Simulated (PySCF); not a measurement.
**C6H11BSSi: density, localisation and related maps**

```xyz
20

B    -2.4240    1.4478   -1.1794
C    -1.4419    0.5704   -0.4480
C    -1.1255   -0.9313   -0.6076
C     0.3410   -0.6000   -0.7008
S     1.5260   -1.8206   -0.0066
Si    3.2929   -0.6183    0.0276
C     0.0221    0.6767    0.0799
C    -0.4496    0.1630    1.4427
C    -1.6232   -0.4382    0.6996
H    -2.1307    2.5371   -1.4903
H    -3.4880    1.0264   -1.4261
H    -1.6559   -1.6488   -1.2092
H     0.6510   -0.4024   -1.7269
H     3.4342   -0.0025   -1.2877
H     3.1497    0.4113    1.0525
H     4.3435   -1.5713    0.3296
H     0.6702    1.5428   -0.0016
H     0.2146   -0.5290    1.9623
H    -0.7546    0.9655    2.1110
H    -2.5568   -0.7679    1.1225
```

Geometry: GFN2-xTB.

These are results of PySCF 2.14.0, PBE0/pcSseg-1, SCF density, gas phase, non-relativistic, not measurements.

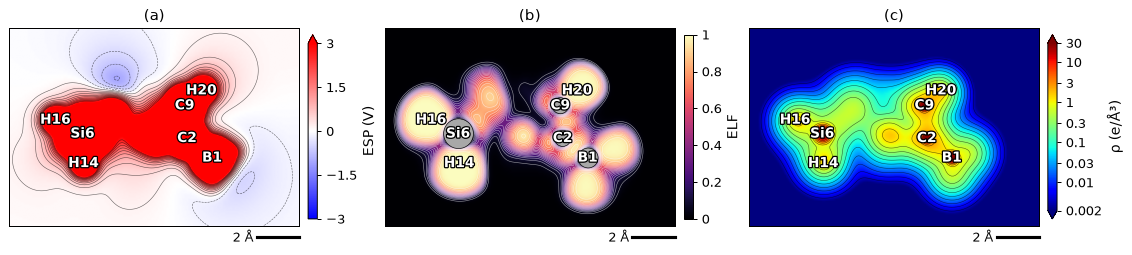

Figure 1. (a) molecular electrostatic potential; (b) electron localisation function; (c) electron density on the plane of atoms B1, C2 and C9. Grey discs cover the atomic cores in the ELF map.

Question: What do the fields say about this system?

Answer:
- The plane passes through B, C, Si and H nuclei.
- C–B (1.51 Å): ρ is about 1.5 e/Å³ halfway; the ELF peaks at about 0.95 between the atoms, as expected for a covalent bond.
- C–H (1.08 Å): ρ is about 2 e/Å³ halfway; the ELF climbs to about 1 towards the hydrogen, as it does in any bond to H; a covalent bond by its length.
- C–C (1.54 Å): the density is about 1.5 e/Å³ at the midpoint; the ELF peaks at about 0.85 between the atoms; a shared electron pair.
- The ELF also peaks beside S5, away from the bonds: lone-pair regions.
- In this plane, outside the dense part of the molecule, the potential is most negative (−1.0 V) near S5, which lies off the plane.

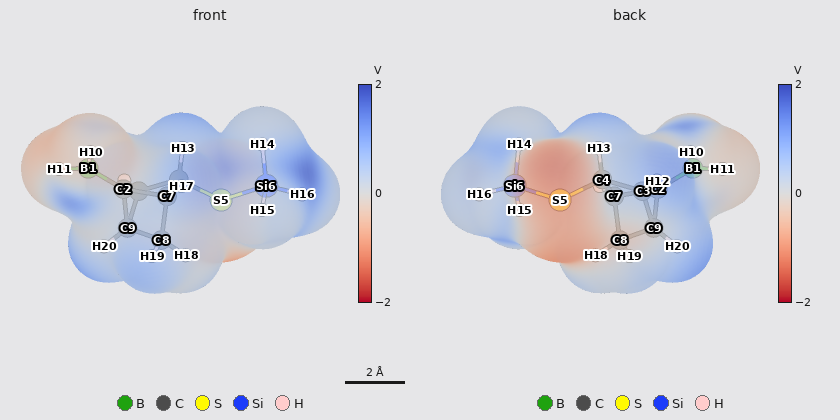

Figure 2. The electrostatic potential painted on the density surface at 0.002 e/bohr³, seen from the front and from behind; red is negative and blue positive.

Question: Describe the electrostatic potential map.

Answer: The most negative region (about −1.0 V) lies over S5, the most positive (about +1.5 V) over Si6.

Question: What dipole moment does the calculation give?

Answer: Its dipole moment is 0.89 D.

Time and hardware: the PBE0/pcSseg-1 NMR shielding run behind this (20 atoms in its input) took 1.7 min of wall time on one thread of Arm Neoverse N1, with a peak memory of 0.98 GiB. The host was shared with other jobs, which can slow a run.
